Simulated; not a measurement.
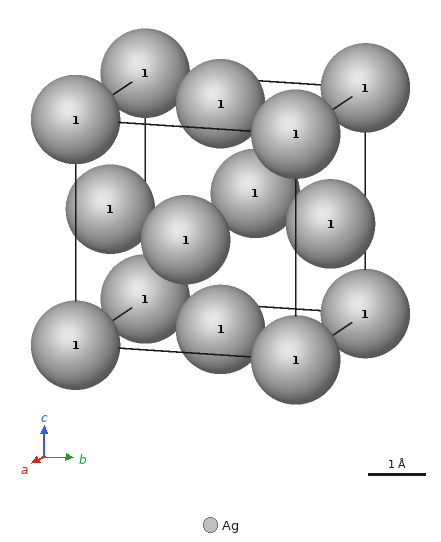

The structure as given in the input (spheres-only view of the cell 4 times as large as that of the calculation, set on its symmetry axes, seen slightly off an axis; atoms are numbered from 1 in the order of the input).

## Ag: geometry relaxation

- system: Ag (1 atom in the cell)
- method: DFT, PBEsol, PAW with the program's default frozen-core files, scalar-relativistic, no spin polarisation

The structure was built on a prototype by a generator; it need not be a known phase. It belongs to a series of runs on one base structure; here: bulk cell relaxed. Figures and captions count atoms from 1; the log counts them from 0 in places.

**What the program printed**
```
Engine: dft, x86_64-unknown-linux-gnu
Pseudopotentials: kind: paw
Pseudopotential: Ag, paw, valence charge 19, recommended cutoff 420 eV (normal), Ag.paw
Functional definition: PBEsol
  exchange = pbesol_x
  correlation = pbesol_c
Crystal: 1 atoms, lattice volume = 16.636 Å³
Basis set: ecut = 420 eV, 331 PW (Γ), exchange–correlation on 40×40×40 points (8 copies of the dense FFT grid, shifted against one another)
Bands: 14, of which v1, the nominal top of the filled ones, is band 10 counted from 1 (9 counted from 0)
Symmetry: 48 space group operations
Space group: Fm-3m (ITA 225), of the structure as read, at distance tolerance 2.6e-5 Å
k-points: 195 of 5832
Non-local potential: Ag, projectors of the file, l = 0: 3, l = 1: 2, l = 2: 2, l = 3: 1
PAW form: soft (Blöchl's): semilocal exchange-correlation on the pseudo side does not see the compensation charge
PAW frozen core: Ag, regenerated for the run's functional, and the local potential with it (the file was generated under x = pbe(κ = 0.804, μ = 0.2195149727645171), c = pbe(β = 0.06672455060314922))
PAW one-centre angular grid: Ag, 590 points (default); XC on 64 Gauss nodes
Initial density: superposition of atomic densities (neutral atoms: chi_scale 0, normalization atom), corrected by the library's trained network
Initial wavefunctions: pseudopotential atomic-orbital guess
Functional: x = pbesol(κ = 0.804, μ = 0.12345679012345678), c = pbesol(β = 0.046)
SCF iter   1: F=—  HF=-7522.255540 eV  |F-HF|=—  |Δ(HF+E_count)|=         —  Δρ=9.91e-3  dr2=1.50e-2  ethr=1.77e-3  ⟨swp⟩=4.6  Hψ=13812  notcnv=0
preconditioner: auto → none  [insulator: Δε(μ)=0.192 eV  Ē_g=16.362 eV  σ=0.050 eV  W_gap=0.66  n_scr=8 (ndim 8)  ℏωp=30.2 eV  f_vac=0.000  D(μ)=0.20/eV (n_scr^D=0)  ε∞_Penn≈4.4]
SCF iter   2: F=—  HF=-7522.251745 eV  |F-HF|=—  |Δ(HF+E_count)|=   3.80e-3  Δρ=4.78e-3  dr2=2.56e-3  ethr=7.90e-5  ⟨swp⟩=2.8  Hψ=6703  notcnv=0  defer=56
SCF iter   3: F=—  HF=-7522.250921 eV  |F-HF|=—  |Δ(HF+E_count)|=   8.24e-4  Δρ=8.86e-4  dr2=3.42e-5  ethr=1.35e-5  ⟨swp⟩=2.1  Hψ=3777  notcnv=0  defer=56
SCF iter   4: F=—  HF=-7522.250907 eV  |F-HF|=—  |Δ(HF+E_count)|=   1.48e-5  Δρ=6.86e-5  dr2=4.66e-7  ethr=1.80e-7  ⟨swp⟩=2.1  Hψ=3166  notcnv=0  defer=56
iter 5 did not close the SCF: its close was put off for the readings that it lacked (scf_convergence_deferred on its scf_iter line)
SCF iter   5: F=-7522.250906 eV  HF=-7522.250906 eV  |F-HF|=4.66e-9  |Δ(HF+E_count)|=   5.50e-8  Δρ=8.55e-6  dr2=2.67e-9  ethr=2.45e-9  ⟨swp⟩=2.2  Hψ=3920  notcnv=0  defer=56
SCF iter   6: F=-7522.250906 eV  HF=-7522.250906 eV  |F-HF|=1.36e-11  |Δ(HF+E_count)|=   5.13e-9  Δρ=4.99e-7  dr2=1.21e-11  ethr=1.40e-11  ⟨swp⟩=1.2  Hψ=7809  notcnv=0
SCF 1 converged in 6 iterations: F = -7522.250906 eV  dr2 = 1.21e-11
  greatest PAW one-centre occupation: 1.001 electrons in one spin orbital (limit 2), on the Ag atom at site 0 (counted from 0), in its partial waves of l = 0
relax step   1: F+E_penalty+E_count = -7522.25090648 eV  Δ(F+E_penalty+E_count) = +0.000e0 eV  max|allowed force component| = 0.000e0 eV/Å  Δτ_max = 0.0000 Å  P = +0.192 GPa  Ω = 16.636 Å³  (6 SCF iters, dr2 threshold 1.00e-7 eV, accepted)
Crystal: 1 atoms, lattice volume = 16.684 Å³
Initial density: handed on by an earlier stage of this run
Initial wavefunctions: those handed on with the density
iter 1 solved again at ethr=7.20e-8 eV; its pass at ethr=3.10e-3 eV (dr2=1.37e-5 eV) is discarded
SCF iter   1: F=—  HF=-7522.250904 eV  |F-HF|=—  |Δ(HF+E_count)|=         —  Δρ=2.98e-4  dr2=1.64e-5  ethr=7.20e-8  ⟨swp⟩=2.3  Hψ=17490  notcnv=0
preconditioner: auto → none  [insulator: Δε(μ)=0.191 eV  Ē_g=16.414 eV  σ=0.050 eV  W_gap=0.67  n_scr=8 (ndim 8)  ℏωp=30.2 eV  f_vac=0.000  D(μ)=0.19/eV (n_scr^D=0)  ε∞_Penn≈4.4]
SCF iter   2: F=—  HF=-7522.250900 eV  |F-HF|=—  |Δ(HF+E_count)|=   3.76e-6  Δρ=1.76e-4  dr2=2.75e-6  ethr=7.20e-8  ⟨swp⟩=2.0  Hψ=3821  notcnv=0
SCF iter   3: F=—  HF=-7522.250899 eV  |F-HF|=—  |Δ(HF+E_count)|=   8.84e-7  Δρ=4.78e-5  dr2=1.86e-7  ethr=1.45e-8  ⟨swp⟩=2.4  Hψ=4163  notcnv=0
SCF iter   4: F=-7522.250899 eV  HF=-7522.250899 eV  |F-HF|=1.55e-10  |Δ(HF+E_count)|=   5.25e-8  Δρ=4.06e-6  dr2=9.13e-10  ethr=4.85e-10  ⟨swp⟩=3.1  Hψ=7257  notcnv=0
SCF 2 converged in 4 iterations: F = -7522.250899 eV  dr2 = 9.13e-10
relax step   2: F+E_penalty+E_count = -7522.25089901 eV  Δ(F+E_penalty+E_count) = +7.464e-6 eV  max|allowed force component| = 0.000e0 eV/Å  Δτ_max = 0.0000 Å  P = -0.151 GPa  Ω = 16.684 Å³  energy of the carried Pulay correction = -1.342e-5 eV  (4 SCF iters, dr2 threshold 9.21e-8 eV, accepted)
Crystal: 1 atoms, lattice volume = 16.663 Å³
iter 1 solved again at ethr=1.41e-8 eV; its pass at ethr=3.10e-3 eV (dr2=2.68e-6 eV) is discarded
SCF iter   1: F=—  HF=-7522.250916 eV  |F-HF|=—  |Δ(HF+E_count)|=         —  Δρ=1.32e-4  dr2=3.19e-6  ethr=1.41e-8  ⟨swp⟩=2.3  Hψ=17497  notcnv=0
preconditioner: auto → none  [insulator: Δε(μ)=0.192 eV  Ē_g=16.423 eV  σ=0.050 eV  W_gap=0.67  n_scr=8 (ndim 8)  ℏωp=30.2 eV  f_vac=0.000  D(μ)=0.19/eV (n_scr^D=0)  ε∞_Penn≈4.4]
SCF iter   2: F=—  HF=-7522.250915 eV  |F-HF|=—  |Δ(HF+E_count)|=   6.43e-7  Δρ=7.68e-5  dr2=5.33e-7  ethr=1.41e-8  ⟨swp⟩=2.0  Hψ=3834  notcnv=0
SCF iter   3: F=-7522.250915 eV  HF=-7522.250915 eV  |F-HF|=1.27e-8  |Δ(HF+E_count)|=   1.74e-7  Δρ=2.02e-5  dr2=3.32e-8  ethr=3.00e-10  ⟨swp⟩=2.6  Hψ=9996  notcnv=0
SCF 3 converged in 3 iterations: F = -7522.250915 eV  dr2 = 3.32e-8
relax step   3: F+E_penalty+E_count = -7522.25091490 eV  Δ(F+E_penalty+E_count) = -1.589e-5 eV  max|allowed force component| = 0.000e0 eV/Å  Δτ_max = 0.0000 Å  P = -0.001 GPa  Ω = 16.663 Å³  energy of the carried Pulay correction = -7.506e-6 eV  (3 SCF iters, dr2 threshold 5.70e-8 eV, accepted)
Initial wavefunctions: pseudopotential atomic-orbital guess (no wavefunctions were taken with the density)
iter 1 solved again at ethr=1.98e-8 eV; its pass at ethr=3.10e-3 eV (dr2=3.76e-6 eV) is discarded
SCF iter   1: F=—  HF=-7522.250934 eV  |F-HF|=—  |Δ(HF+E_count)|=         —  Δρ=1.86e-5  dr2=3.02e-8  ethr=1.98e-8  ⟨swp⟩=3.1  Hψ=21013  notcnv=0
preconditioner: auto → none  [insulator: Δε(μ)=0.192 eV  Ē_g=16.424 eV  σ=0.050 eV  W_gap=0.67  n_scr=8 (ndim 8)  ℏωp=30.2 eV  f_vac=0.000  D(μ)=0.19/eV (n_scr^D=0)  ε∞_Penn≈4.4]
SCF iter   2: F=—  HF=-7522.250924 eV  |F-HF|=—  |Δ(HF+E_count)|=   9.86e-6  Δρ=9.59e-6  dr2=5.67e-9  ethr=1.59e-10  ⟨swp⟩=1.7  Hψ=3136  notcnv=0
SCF iter   3: F=—  HF=-7522.250924 eV  |F-HF|=—  |Δ(HF+E_count)|=  2.47e-10  Δρ=3.91e-6  dr2=2.35e-9  ethr=2.98e-11  ⟨swp⟩=2.0  Hψ=4590  notcnv=0
SCF iter   4: F=-7522.250924 eV  HF=-7522.250924 eV  |F-HF|=5.46e-12  |Δ(HF+E_count)|=  6.95e-10  Δρ=4.63e-7  dr2=9.45e-12  ethr=1.00e-12  ⟨swp⟩=4.0  Hψ=11993  notcnv=0
SCF 4 converged in 4 iterations: F = -7522.250924 eV  dr2 = 9.45e-12
relax step   4: F+E_penalty+E_count = -7522.25092417 eV  Δ(F+E_penalty+E_count) = -9.277e-6 eV  max|allowed force component| = 0.000e0 eV/Å  Δτ_max = 0.0000 Å  P = -0.001 GPa  Ω = 16.663 Å³  stress off target by 1.35e-3 GPa  SCF on the basis re-selected at this cell (its energy is not comparable with the rows above)  (4 SCF iters)
```

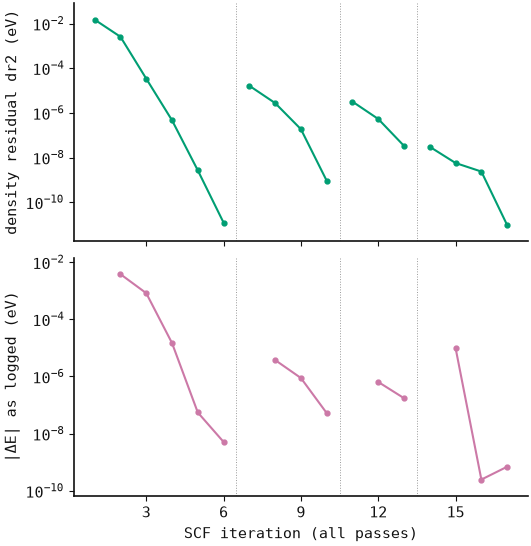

Convergence of the self-consistent field: density residual dr2 and size of the energy change against the SCF iteration. The dotted lines part the SCF passes of the relaxation: geometry steps, rejected trials and re-solves on a re-selected basis. The passes take 6, 4, 3 and 4 iterations.

```
basis re-selected at this cell: Δ(F+E_penalty+E_count) = -9.277e-6 eV, ΔP = -0.000 GPa vs the last step (what re-selecting the basis moved, of the pressure what is left beyond the Pulay correction that the steps carried, after the strain that the cell walked since its last selection, with what the two solves' SCF thresholds leave and, on support functions, any second-order correction that the steps lacked; it is no measure of the basis error at this ecutwfc). This SCF's stress stands 1.35e-3 GPa from its target on what of the cell is left free (relax.cell.stress_tol is 5.00e-2 GPa) and its largest allowed force component is 0.00e0 eV/Å (relax.f_tol is 5.00e-3 eV/Å): within both
SCF converged after 4 iterations
Free energy (F): -7522.250924 eV
Harris-Foulkes:  -7522.250924 eV  (|F-HF|=5.46e-12)
Internal energy: -7522.249297 eV  (E = F + TS)
E sigma→0 (E₀):  -7522.250111 eV
Entropy (-TS):   -0.001627 eV (-1.627 meV/atom)
Fermi energy:    17.658376 eV
--- Per-component energies (eV) ---
  E_band       = -227.874515
  E_kinetic    = 527.474448
  E_local      = -2157.920915  (includes V_loc(G=0)·N_el)
  E_nonlocal   = 82.425125
  E_hartree    = 982.866828
  E_xc         = -183.850260
  E_vxc        = -234.594062  (∫ρ·V_xc dr)
  E_paw        = -3834.429741  (= ΣΔE_a)
  E_vpaw       = -410.992944  (= ΣTr[D̂ρ^β])
  E_aug_tail   = 0.000298  (compensation charges beyond the density's cutoff)
  E_ewald      = -2939.137819
  E_core_change = 0.322739  (= ΣΔE_core)
  E_smearing   = -0.001627  (= −TS)
  E_closure    = 0.000000  (closes the sum)
  Σ components = -7522.250924   (vs F -7522.250924, Δ=0.00e0)
--- Forces (eV/Å), atoms counted from 1 ---
  atom   1  Ag     0.00000000     0.00000000     0.00000000
  max |Σ_I F_I| component: 1.07e-31 eV/Å
--- Stress (GPa, compression-positive) ---
       -0.001350      -0.000000      -0.000000
       -0.000000      -0.001350      -0.000000
       -0.000000      -0.000000      -0.001350
  P = ⅓ Tr σ = -0.0014 GPa (-0.014 kbar)
--- Relaxed structure (3 steps of the walk, 3 accepted, 1 SCFs on fresh bases) ---
  F+E_penalty+E_count = -7522.25092417 eV   max|allowed force component| = 0.000e0 eV/Å   (the final SCF, on the basis selected at the relaxed cell)
  cell:  # Å, volume = 16.6627 Å³
    - [-2.308840452405814e-34, 2.027240783754219, 2.027240783754219]
    - [2.027240783754219, -2.1177640011722294e-34, 2.027240783754219]
    - [2.027240783754219, 2.027240783754219, 1.2738430082238975e-34]
  atoms:
    - { symbol: Ag, position: [0.0, 0.0, 0.0] }
```

**Trajectory as extended XYZ (Å, eV, eV/Å), 4 frames, from step=1 to step=4**
```
1
Lattice="0.0000 2.0262 2.0262 2.0262 0.0000 2.0262 2.0262 2.0262 0.0000" Properties=species:S:1:pos:R:3:forces:R:3 step=1 energy=-7522.25091 pressure_GPa=0.19
Ag    0.0000    0.0000    0.0000    0.0000   0.0000   0.0000
1
Lattice="0.0000 2.0281 2.0281 2.0281 0.0000 2.0281 2.0281 2.0281 0.0000" Properties=species:S:1:pos:R:3:forces:R:3 step=2 energy=-7522.25090 pressure_GPa=-0.15
Ag    0.0000    0.0000    0.0000    0.0000   0.0000   0.0000
1
Lattice="0.0000 2.0272 2.0272 2.0272 0.0000 2.0272 2.0272 2.0272 0.0000" Properties=species:S:1:pos:R:3:forces:R:3 step=3 energy=-7522.25091 pressure_GPa=-0.00
Ag    0.0000    0.0000    0.0000    0.0000   0.0000   0.0000
1
Lattice="0.0000 2.0272 2.0272 2.0272 0.0000 2.0272 2.0272 2.0272 0.0000" Properties=species:S:1:pos:R:3:forces:R:3 step=4 energy=-7522.25092 pressure_GPa=-0.00
Ag    0.0000    0.0000    0.0000    0.0000   0.0000   0.0000
```

This output came from the following input.

**Input**
```yaml
crystal:
  lattice:
    - [0.0, 2.0261564293, 2.0261564293]
    - [2.0261564293, 0.0, 2.0261564293]
    - [2.0261564293, 2.0261564293, 0.0]
  atoms:
    - { symbol: Ag, position: [0.0, 0.0, 0.0] }
kpoints:
  mp_grid: { grid: [18, 18, 18] }
scf:
  occupations: { method: fermi_dirac, width: 0.05 }
hamiltonian:
  xc: pbesol
  pseudopotentials: { kind: paw }
output:
  forces: true
  stress: true
relax:
  f_tol: 0.005
  max_steps: 40
  cell: {}
```

Command:
```bash
dft run input.yaml --threads 1 --pin off --max-ram 3584MiB --backend cpu --events-out ev --progress --plain --runs-dir out
```

**Results in brief**

| quantity | value |
| --- | --- |
| outcome | converged |
| space group (tolerance 0.01 Å) | Fm-3m (225) |
| electrons treated | 19 |
| free energy | −7522.2509 eV |
| Fermi energy | 17.658 eV |
| pressure | 0.00 GPa |
| final volume | 16.66 Å³ |
| largest force (length of the vector) at the end | under 0.001 eV/Å |
| final cell | a = 2.867 Å, b = 2.867 Å, c = 2.867 Å, α = 60.00°, β = 60.00°, γ = 60.00° |
| hardware | 1 thread of Intel Xeon (Sapphire Rapids), 64 GiB of memory available, shared host |
| wall time | 5 s |
| peak memory | 0.37 GiB |
